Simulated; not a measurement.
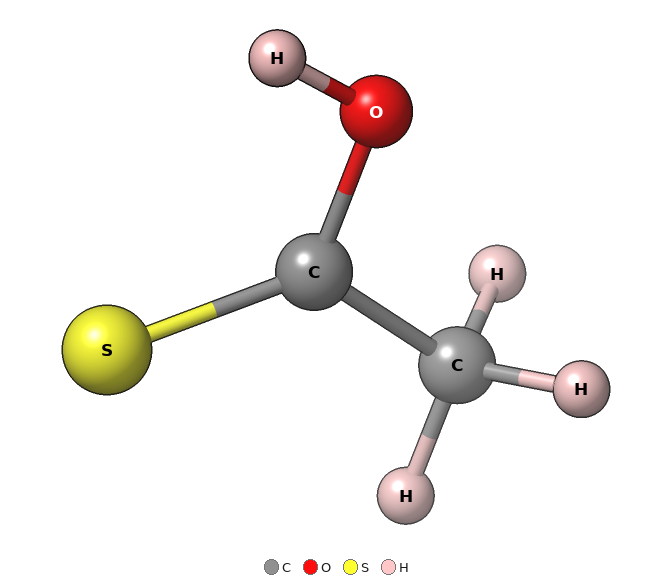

Atoms fade into the background with distance from the viewer. Computed geometry: PBE0-D4/def2-TZVP optimisation. No frequency run is at hand to confirm it as a minimum.

> List the symmetry elements and name the point group.

It has 1 mirror plane, so the point group is Cs. The group has 2 operations. The geometry is achiral, and symmetry allows a dipole moment.

Time and hardware: a run of the PBE0-D4/def2-TZVP calculation behind this (8 atoms in its input) took 23 s (wall time) on 2 threads of Arm Neoverse V1. The host was shared, and the program was a development build.
